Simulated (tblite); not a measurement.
**Run report: C$_{6}$H$_{14}$N (charge +1), saddle-point search**

C$_{6}$H$_{14}$N, charge +1, SMILES C[NH+]1CCCCC1, computed with GFN2-xTB saddle search (eigenvector following) and harmonic vibrations, gas phase (tblite 0.8.0).

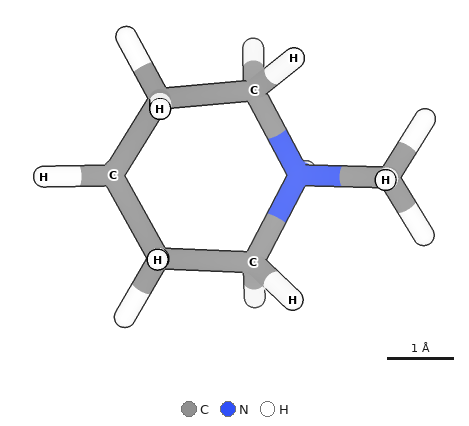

Fig. 1: The structure as given in the input (stick view, seen at a tilt).

Input:
```
{"job": {"xc": "GFN2-xTB", "basis": "xTB", "kind": "saddle"}, "charge": 1, "multiplicity": 1}
C      2.291753    -0.043298     0.204109
N      0.954479     0.006993    -0.416180
C      0.231974    -1.305748    -0.209256
C     -1.229991    -1.217044     0.228653
C     -1.887673     0.050857    -0.293831
C     -1.181493     1.213726     0.385346
C      0.271745     1.312493    -0.073494
H      2.873614     0.832298    -0.079244
H      2.192151    -0.067113     1.287851
H      2.828291    -0.933233    -0.120005
H      1.108216     0.056493    -1.424578
H      0.289633    -1.848362    -1.153917
H      0.783866    -1.875947     0.538721
H     -1.743798    -2.105603    -0.135791
H     -1.301042    -1.221243     1.317116
H     -1.805779     0.120838    -1.379873
H     -2.945862     0.053059    -0.040765
H     -1.668138     2.161441     0.159142
H     -1.233051     1.071048     1.465897
H      0.854363     1.801852     0.707433
H      0.316742     1.936493    -0.967334
```

The first line tells a small driver script what to run in tblite; the rest is the geometry in Å.

Command:
```bash
OMP_NUM_THREADS=1 python <driver script> task.json out
```

What the program printed:
```
step      E/eV     max force
  0    -612.11584   0.1012
  1    -612.11496   0.0381
  2    -612.11511   0.0158
  3    -612.11531   0.0488
  4    -612.11526   0.0114
  5    -612.11549   0.0233
  6    -612.11587   0.0148
  7    -612.11622   0.0493
  8    -612.11609   0.0051
  9    -612.11637   0.0148
 10    -612.11666   0.0170
 11    -612.11696   0.0089
 12    -612.11725   0.0298
 13    -612.11712   0.0033
lowest wavenumbers (cm-1): -162.3 25.6 299.7 317.4 370.1 390.5
```

Trajectory as extended XYZ (Å, eV, eV/Å), 12 frames, from step=0 to step=13:
```
21
Properties=species:S:1:pos:R:3:forces:R:3 step=0 energy=-612.11584
C     2.2918   -0.0433    0.2041    0.0130  -0.0050   0.0120
N     0.9545    0.0070   -0.4162   -0.0350   0.0100  -0.0860
C     0.2320   -1.3057   -0.2093    0.0210  -0.0030   0.0990
C    -1.2300   -1.2170    0.2287   -0.0220   0.0070  -0.0540
C    -1.8877    0.0509   -0.2938   -0.0030  -0.0020  -0.0010
C    -1.1815    1.2137    0.3853   -0.0140  -0.0010  -0.0110
C     0.2717    1.3125   -0.0735    0.0010   0.0040   0.0550
H     2.8736    0.8323   -0.0792    0.0010   0.0100  -0.0010
H     2.1922   -0.0671    1.2879   -0.0040  -0.0060   0.0220
H     2.8283   -0.9332   -0.1200    0.0080  -0.0090  -0.0240
H     1.1082    0.0565   -1.4246   -0.0110  -0.0010   0.0010
H     0.2896   -1.8484   -1.1539    0.0080  -0.0010   0.0060
H     0.7839   -1.8759    0.5387    0.0060  -0.0030  -0.0090
H    -1.7438   -2.1056   -0.1358    0.0020   0.0000   0.0000
H    -1.3010   -1.2212    1.3171   -0.0010   0.0010  -0.0090
H    -1.8058    0.1208   -1.3799   -0.0040  -0.0030   0.0030
H    -2.9459    0.0531   -0.0408    0.0110   0.0030   0.0270
H    -1.6681    2.1614    0.1591   -0.0030  -0.0010  -0.0130
H    -1.2331    1.0710    1.4659    0.0050  -0.0040  -0.0150
H     0.8544    1.8019    0.7074    0.0040   0.0030  -0.0060
H     0.3167    1.9365   -0.9673    0.0180   0.0040   0.0040
21
Properties=species:S:1:pos:R:3:forces:R:3 step=1 energy=-612.11496
C     2.2818   -0.0444    0.2379   -0.0070   0.0070   0.0070
N     0.9625    0.0071   -0.4239    0.0140   0.0110  -0.0040
C     0.2326   -1.3042   -0.2269    0.0030   0.0000   0.0010
C    -1.2269   -1.2186    0.2211   -0.0030   0.0030  -0.0010
C    -1.8944    0.0537   -0.2760   -0.0070   0.0000  -0.0020
C    -1.1689    1.2130    0.3885    0.0090   0.0030   0.0000
C     0.2705    1.3159   -0.1088    0.0060   0.0160   0.0010
H     2.8665    0.8401   -0.0130   -0.0130  -0.0130   0.0040
H     2.1480   -0.0879    1.3186    0.0040   0.0010  -0.0240
H     2.8346   -0.9246   -0.0881   -0.0040   0.0040   0.0040
H     1.1469    0.0499   -1.4276   -0.0020   0.0010   0.0180
H     0.2804   -1.8348   -1.1792    0.0000   0.0030   0.0040
H     0.7882   -1.8886    0.5069   -0.0020   0.0030  -0.0040
H    -1.7423   -2.1036   -0.1498    0.0000   0.0010   0.0000
H    -1.2887   -1.2369    1.3101    0.0000   0.0000  -0.0050
H    -1.8459    0.1291   -1.3639   -0.0010   0.0000   0.0170
H    -2.9439    0.0561    0.0132    0.0200   0.0000  -0.0050
H    -1.6615    2.1613    0.1766    0.0030  -0.0030   0.0010
H    -1.1907    1.0663    1.4696    0.0020   0.0010  -0.0140
H     0.8665    1.8407    0.6397   -0.0200  -0.0180  -0.0270
H     0.2848    1.9104   -1.0250   -0.0010  -0.0200   0.0290
21
Properties=species:S:1:pos:R:3:forces:R:3 step=2 energy=-612.11511
C     2.2810   -0.0426    0.2388   -0.0020  -0.0020  -0.0020
N     0.9627    0.0069   -0.4239   -0.0010   0.0030  -0.0010
C     0.2332   -1.3039   -0.2237   -0.0020   0.0020   0.0000
C    -1.2295   -1.2200    0.2153   -0.0040   0.0000   0.0010
C    -1.8942    0.0563   -0.2749    0.0010  -0.0020   0.0010
C    -1.1654    1.2111    0.3935    0.0050   0.0040   0.0020
C     0.2698    1.3158   -0.1133    0.0010   0.0090   0.0020
H     2.8663    0.8389   -0.0176    0.0040   0.0060  -0.0010
H     2.1470   -0.0787    1.3188   -0.0020   0.0000   0.0050
H     2.8326   -0.9256   -0.0806    0.0000  -0.0010  -0.0010
H     1.1479    0.0470   -1.4271    0.0000   0.0010   0.0000
H     0.2886   -1.8397   -1.1724    0.0000  -0.0020  -0.0030
H     0.7853   -1.8828    0.5167    0.0020  -0.0020   0.0040
H    -1.7438   -2.1016   -0.1650    0.0010   0.0030   0.0010
H    -1.2977   -1.2464    1.3038    0.0000   0.0000  -0.0030
H    -1.8469    0.1370   -1.3620    0.0000   0.0010   0.0010
H    -2.9428    0.0591    0.0153    0.0000  -0.0010   0.0000
H    -1.6586    2.1610    0.1907    0.0030  -0.0040   0.0010
H    -1.1802    1.0574    1.4735    0.0010   0.0010  -0.0080
H     0.8689    1.8470    0.6272   -0.0070  -0.0060  -0.0110
H     0.2757    1.9040   -1.0330   -0.0010  -0.0090   0.0130
21
Properties=species:S:1:pos:R:3:forces:R:3 step=3 energy=-612.11531
C     2.2805   -0.0350    0.2396    0.0080   0.0040   0.0070
N     0.9631    0.0055   -0.4252   -0.0030   0.0020  -0.0030
C     0.2365   -1.3037   -0.2044   -0.0020  -0.0310   0.0030
C    -1.2430   -1.2255    0.1891    0.0000  -0.0200   0.0050
C    -1.8946    0.0687   -0.2722    0.0060  -0.0030   0.0130
C    -1.1501    1.2022    0.4163    0.0050   0.0160   0.0050
C     0.2668    1.3165   -0.1332   -0.0010   0.0320   0.0000
H     2.8674    0.8430   -0.0284   -0.0090  -0.0150   0.0020
H     2.1440   -0.0554    1.3204    0.0060   0.0030  -0.0140
H     2.8317   -0.9233   -0.0664   -0.0020   0.0070   0.0050
H     1.1490    0.0318   -1.4288   -0.0010   0.0000   0.0000
H     0.3302   -1.8706   -1.1334   -0.0050   0.0200   0.0420
H     0.7712   -1.8525    0.5728   -0.0210   0.0220  -0.0290
H    -1.7518   -2.0916   -0.2348    0.0210   0.0330   0.0130
H    -1.3431   -1.2880    1.2748    0.0050   0.0000  -0.0440
H    -1.8512    0.1736   -1.3577    0.0030  -0.0010   0.0130
H    -2.9419    0.0735    0.0224   -0.0010   0.0000  -0.0020
H    -1.6460    2.1597    0.2549    0.0170  -0.0300   0.0050
H    -1.1344    1.0163    1.4921    0.0010   0.0060  -0.0370
H     0.8819    1.8776    0.5727   -0.0260  -0.0240  -0.0290
H     0.2339    1.8772   -1.0706    0.0010  -0.0210   0.0440
21
Properties=species:S:1:pos:R:3:forces:R:3 step=4 energy=-612.11526
C     2.2801   -0.0394    0.2412   -0.0020  -0.0010   0.0000
N     0.9634    0.0063   -0.4249    0.0020   0.0000   0.0010
C     0.2343   -1.3037   -0.2180    0.0000   0.0070  -0.0010
C    -1.2342   -1.2221    0.2047   -0.0010   0.0050  -0.0010
C    -1.8948    0.0611   -0.2724   -0.0020   0.0010  -0.0020
C    -1.1586    1.2075    0.4023   -0.0010  -0.0030  -0.0010
C     0.2684    1.3158   -0.1227    0.0000  -0.0060   0.0010
H     2.8671    0.8398   -0.0203    0.0010   0.0010   0.0000
H     2.1433   -0.0672    1.3213    0.0000   0.0000   0.0000
H     2.8317   -0.9253   -0.0702    0.0000   0.0000   0.0000
H     1.1510    0.0410   -1.4279    0.0000   0.0000   0.0010
H     0.3032   -1.8502   -1.1594    0.0020  -0.0050  -0.0100
H     0.7798   -1.8720    0.5351    0.0050  -0.0050   0.0070
H    -1.7464   -2.0970   -0.1928   -0.0040  -0.0060  -0.0030
H    -1.3136   -1.2635    1.2915   -0.0010  -0.0010   0.0080
H    -1.8510    0.1515   -1.3588    0.0000   0.0000  -0.0010
H    -2.9424    0.0645    0.0216    0.0010   0.0000  -0.0010
H    -1.6526    2.1600    0.2160   -0.0030   0.0060   0.0000
H    -1.1601    1.0417    1.4802    0.0010  -0.0020   0.0070
H     0.8736    1.8593    0.6027    0.0050   0.0050   0.0040
H     0.2579    1.8920   -1.0491   -0.0010   0.0020  -0.0080
21
Properties=species:S:1:pos:R:3:forces:R:3 step=5 energy=-612.11549
C     2.2797   -0.0353    0.2422    0.0030   0.0000   0.0010
N     0.9636    0.0057   -0.4251   -0.0030   0.0010  -0.0020
C     0.2359   -1.3035   -0.2077   -0.0010  -0.0130   0.0010
C    -1.2417   -1.2252    0.1903    0.0010  -0.0090   0.0020
C    -1.8947    0.0680   -0.2708    0.0050  -0.0020   0.0060
C    -1.1501    1.2024    0.4155    0.0030   0.0080   0.0040
C     0.2665    1.3164   -0.1338    0.0010   0.0160  -0.0010
H     2.8682    0.8404   -0.0280    0.0000  -0.0020   0.0000
H     2.1424   -0.0519    1.3225    0.0000   0.0010  -0.0010
H     2.8301   -0.9252   -0.0600    0.0000   0.0020   0.0010
H     1.1518    0.0330   -1.4282    0.0000   0.0000  -0.0010
H     0.3255   -1.8663   -1.1387   -0.0020   0.0080   0.0190
H     0.7720   -1.8559    0.5650   -0.0090   0.0100  -0.0120
H    -1.7508   -2.0913   -0.2314    0.0090   0.0140   0.0050
H    -1.3384   -1.2869    1.2755    0.0010   0.0000  -0.0190
H    -1.8520    0.1719   -1.3561    0.0000   0.0000   0.0030
H    -2.9418    0.0724    0.0243   -0.0030   0.0000   0.0020
H    -1.6459    2.1591    0.2527    0.0080  -0.0140   0.0030
H    -1.1343    1.0182    1.4910    0.0010   0.0030  -0.0160
H     0.8809    1.8776    0.5715   -0.0130  -0.0120  -0.0150
H     0.2333    1.8764   -1.0708    0.0010  -0.0100   0.0210
21
Properties=species:S:1:pos:R:3:forces:R:3 step=7 energy=-612.11622
C     2.2742   -0.0248    0.2566    0.0010  -0.0020   0.0030
N     0.9674    0.0038   -0.4301    0.0000   0.0040  -0.0040
C     0.2387   -1.3017   -0.1947   -0.0020  -0.0190   0.0030
C    -1.2549   -1.2319    0.1549   -0.0060  -0.0130   0.0040
C    -1.8974    0.0832   -0.2574    0.0050  -0.0060   0.0090
C    -1.1254    1.1906    0.4435    0.0090   0.0140   0.0030
C     0.2616    1.3156   -0.1697    0.0010   0.0290   0.0010
H     2.8702    0.8408   -0.0293   -0.0010  -0.0030   0.0020
H     2.1217   -0.0113    1.3351    0.0010   0.0000  -0.0100
H     2.8251   -0.9250   -0.0136   -0.0050   0.0080   0.0030
H     1.1696    0.0135   -1.4311    0.0000   0.0010   0.0050
H     0.3675   -1.8947   -1.1022   -0.0040   0.0120   0.0250
H     0.7536   -1.8225    0.6137   -0.0120   0.0130  -0.0180
H    -1.7566   -2.0736   -0.3226    0.0160   0.0270   0.0130
H    -1.3840   -1.3456    1.2330    0.0040   0.0010  -0.0350
H    -1.8728    0.2190   -1.3401    0.0010  -0.0010   0.0130
H    -2.9395    0.0892    0.0558    0.0030  -0.0010  -0.0010
H    -1.6235    2.1540    0.3344    0.0140  -0.0230   0.0030
H    -1.0627    0.9689    1.5106   -0.0010   0.0060  -0.0330
H     0.8959    1.9198    0.4816   -0.0260  -0.0240  -0.0290
H     0.1713    1.8326   -1.1284    0.0030  -0.0220   0.0440
21
Properties=species:S:1:pos:R:3:forces:R:3 step=8 energy=-612.11609
C     2.2757   -0.0285    0.2526    0.0000   0.0000   0.0000
N     0.9664    0.0045   -0.4287    0.0000   0.0000   0.0000
C     0.2376   -1.3022   -0.2004    0.0000  -0.0010   0.0000
C    -1.2498   -1.2294    0.1674   -0.0010  -0.0010   0.0000
C    -1.8967    0.0777   -0.2612    0.0000   0.0000   0.0010
C    -1.1337    1.1948    0.4333    0.0010   0.0010   0.0010
C     0.2633    1.3156   -0.1579    0.0000   0.0030   0.0000
H     2.8694    0.8406   -0.0270    0.0000   0.0000   0.0000
H     2.1273   -0.0255    1.3316    0.0000   0.0000  -0.0010
H     2.8267   -0.9250   -0.0281   -0.0010   0.0010   0.0010
H     1.1648    0.0204   -1.4302    0.0000   0.0000   0.0000
H     0.3516   -1.8837   -1.1164    0.0000   0.0010   0.0020
H     0.7602   -1.8349    0.5943   -0.0010   0.0010  -0.0010
H    -1.7542   -2.0794   -0.2902    0.0010   0.0030   0.0000
H    -1.3666   -1.3251    1.2477    0.0000  -0.0010  -0.0040
H    -1.8670    0.2022   -1.3448    0.0000   0.0000   0.0010
H    -2.9402    0.0831    0.0468    0.0000   0.0000   0.0000
H    -1.6308    2.1556    0.3050    0.0010  -0.0020   0.0010
H    -1.0871    0.9870    1.5031    0.0010   0.0000  -0.0030
H     0.8904    1.9049    0.5116   -0.0020  -0.0020  -0.0040
H     0.1927    1.8472   -1.1087   -0.0010  -0.0030   0.0040
21
Properties=species:S:1:pos:R:3:forces:R:3 step=9 energy=-612.11637
C     2.2738   -0.0250    0.2575    0.0000   0.0000   0.0010
N     0.9677    0.0038   -0.4303    0.0000   0.0010  -0.0010
C     0.2386   -1.3016   -0.1963   -0.0010  -0.0060   0.0010
C    -1.2540   -1.2315    0.1558   -0.0020  -0.0040   0.0010
C    -1.8976    0.0827   -0.2565    0.0010  -0.0020   0.0030
C    -1.1255    1.1910    0.4422    0.0030   0.0040   0.0010
C     0.2616    1.3152   -0.1696    0.0000   0.0090   0.0000
H     2.8699    0.8409   -0.0269    0.0000  -0.0010   0.0010
H     2.1203   -0.0125    1.3357    0.0000   0.0010  -0.0030
H     2.8250   -0.9246   -0.0129   -0.0020   0.0030   0.0010
H     1.1708    0.0142   -1.4310    0.0000   0.0000   0.0010
H     0.3651   -1.8929   -1.1045   -0.0010   0.0030   0.0080
H     0.7542   -1.8240    0.6099   -0.0040   0.0040  -0.0050
H    -1.7559   -2.0731   -0.3201    0.0050   0.0090   0.0030
H    -1.3812   -1.3445    1.2335    0.0010   0.0000  -0.0120
H    -1.8742    0.2175   -1.3391    0.0000   0.0000   0.0040
H    -2.9392    0.0884    0.0578    0.0010   0.0000   0.0000
H    -1.6231    2.1539    0.3310    0.0040  -0.0070   0.0020
H    -1.0637    0.9714    1.5091    0.0000   0.0010  -0.0100
H     0.8950    1.9183    0.4820   -0.0080  -0.0070  -0.0100
H     0.1724    1.8325   -1.1271    0.0000  -0.0070   0.0130
21
Properties=species:S:1:pos:R:3:forces:R:3 step=10 energy=-612.11666
C     2.2714   -0.0215    0.2633    0.0000  -0.0010   0.0010
N     0.9692    0.0031   -0.4324    0.0010   0.0020  -0.0010
C     0.2394   -1.3009   -0.1933   -0.0010  -0.0050   0.0010
C    -1.2576   -1.2334    0.1441   -0.0040  -0.0040   0.0010
C    -1.8987    0.0874   -0.2508    0.0010  -0.0030   0.0030
C    -1.1169    1.1874    0.4504    0.0040   0.0040   0.0010
C     0.2601    1.3143   -0.1819    0.0010   0.0100   0.0000
H     2.8702    0.8412   -0.0251    0.0000  -0.0010   0.0010
H     2.1116    0.0007    1.3404    0.0000   0.0000  -0.0040
H     2.8232   -0.9240    0.0039   -0.0020   0.0030   0.0010
H     1.1781    0.0081   -1.4320    0.0000   0.0000   0.0020
H     0.3774   -1.9012   -1.0938   -0.0010   0.0030   0.0070
H     0.7482   -1.8137    0.6234   -0.0040   0.0040  -0.0050
H    -1.7571   -2.0661   -0.3498    0.0060   0.0100   0.0040
H    -1.3943   -1.3642    1.2187    0.0010   0.0000  -0.0130
H    -1.8833    0.2324   -1.3323    0.0000   0.0000   0.0060
H    -2.9380    0.0933    0.0714    0.0020   0.0000   0.0000
H    -1.6146    2.1520    0.3556    0.0050  -0.0070   0.0010
H    -1.0399    0.9571    1.5141    0.0000   0.0020  -0.0110
H     0.8991    1.9309    0.4514   -0.0090  -0.0090  -0.0110
H     0.1524    1.8171   -1.1454    0.0010  -0.0080   0.0150
21
Properties=species:S:1:pos:R:3:forces:R:3 step=11 energy=-612.11696
C     2.2685   -0.0179    0.2701    0.0000   0.0000   0.0010
N     0.9711    0.0024   -0.4345    0.0010   0.0010  -0.0010
C     0.2402   -1.3002   -0.1913   -0.0010  -0.0020   0.0010
C    -1.2608   -1.2351    0.1327   -0.0020  -0.0020   0.0000
C    -1.8999    0.0920   -0.2440    0.0010  -0.0020   0.0010
C    -1.1079    1.1841    0.4580    0.0020   0.0020   0.0000
C     0.2584    1.3130   -0.1947    0.0000   0.0050   0.0000
H     2.8702    0.8418   -0.0211    0.0000   0.0000   0.0000
H     2.1014    0.0131    1.3458    0.0000   0.0000  -0.0020
H     2.8212   -0.9229    0.0218   -0.0010   0.0020   0.0010
H     1.1867    0.0022   -1.4328    0.0000   0.0000   0.0010
H     0.3885   -1.9085   -1.0846    0.0000   0.0010   0.0030
H     0.7424   -1.8043    0.6345   -0.0020   0.0020  -0.0020
H    -1.7579   -2.0582   -0.3788    0.0030   0.0050   0.0020
H    -1.4059   -1.3839    1.2036    0.0000   0.0000  -0.0070
H    -1.8939    0.2468   -1.3242    0.0000   0.0000   0.0030
H    -2.9363    0.0977    0.0872    0.0010   0.0000   0.0000
H    -1.6053    2.1501    0.3784    0.0020  -0.0030   0.0010
H    -1.0158    0.9443    1.5182    0.0000   0.0010  -0.0050
H     0.9027    1.9430    0.4194   -0.0050  -0.0040  -0.0060
H     0.1323    1.8005   -1.1636    0.0000  -0.0040   0.0080
21
Properties=species:S:1:pos:R:3:forces:R:3 step=13 energy=-612.11712
C     2.2667   -0.0159    0.2741    0.0000   0.0000   0.0000
N     0.9722    0.0019   -0.4358    0.0000   0.0000   0.0000
C     0.2406   -1.2998   -0.1906    0.0000  -0.0010   0.0000
C    -1.2624   -1.2360    0.1263   -0.0010  -0.0010   0.0000
C    -1.9006    0.0944   -0.2399    0.0000   0.0000   0.0010
C    -1.1028    1.1824    0.4621    0.0010   0.0010   0.0000
C     0.2575    1.3122   -0.2019    0.0000   0.0020   0.0000
H     2.8701    0.8422   -0.0185    0.0000   0.0000   0.0000
H     2.0953    0.0201    1.3490    0.0000   0.0000  -0.0010
H     2.8200   -0.9222    0.0322    0.0000   0.0010   0.0010
H     1.1918   -0.0010   -1.4332    0.0000   0.0000   0.0000
H     0.3943   -1.9123   -1.0799    0.0000   0.0000   0.0010
H     0.7393   -1.7993    0.6401   -0.0010   0.0010   0.0000
H    -1.7582   -2.0535   -0.3950    0.0010   0.0020   0.0000
H    -1.4119   -1.3951    1.1949    0.0000   0.0000  -0.0030
H    -1.9003    0.2548   -1.3193    0.0000   0.0000   0.0010
H    -2.9352    0.1000    0.0968    0.0010   0.0000   0.0000
H    -1.5999    2.1490    0.3907    0.0010  -0.0010   0.0010
H    -1.0023    0.9376    1.5202    0.0010   0.0000  -0.0010
H     0.9045    1.9495    0.4013   -0.0010  -0.0010  -0.0030
H     0.1213    1.7910   -1.1736    0.0000  -0.0020   0.0020
```

Key numbers:

| quantity | value |
| --- | --- |
| outcome | converged |
| total energy | −612.1171 eV |
| point group | C1 |
| hardware | 1 CPU thread, shared host |
| wall time | 4.9 s |
| peak memory | 0.2 GiB |

Hardware: one thread of Intel Xeon Platinum 8488C. The machine was shared with other jobs.
